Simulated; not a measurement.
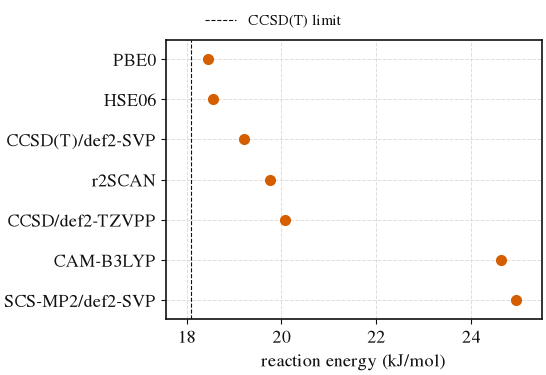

Electronic reaction energy of GeH₄S ([SH][GeH3]) + GeSiH₆ ([SiH3][GeH3]) → Ge₂SiH₈ ([GeH3][SiH2][GeH3]) + H₂S (S) (SMILES in brackets) at several levels (functionals in def2-TZVPP unless a basis is named), isolated molecules at PBE0-D4 triple-zeta geometries, minima by their frequencies, no zero-point or thermal terms. The line is frozen-core CCSD(T) at the basis limit (MP2 extrapolated from triple and quadruple zeta, plus CCSD(T) less MP2 in a smaller set). The distance of CCSD(T)/def2-SVP, CCSD/def2-TZVPP and SCS-MP2/def2-SVP to the limit includes basis error.

Question: What range do the values span, the line included?

Answer: From 18.1 kJ/mol (CCSD(T) limit) to 24.9 kJ/mol (SCS-MP2/def2-SVP).

Question: What do zero-point energy and temperature add?

Answer: Zero-point change −3.2 kJ/mol; at 298.15 K and 1 bar the CCSD(T) limit plus thermal terms gives an enthalpy of reaction of 17.9 and a free energy of 18.2 kJ/mol (harmonic PBE0-D4 modes, ideal gas).

Known limits of this run: no scalar relativity up to krypton; outer-core shells are correlated without core-valence functions, which makes the correlated values less sure.
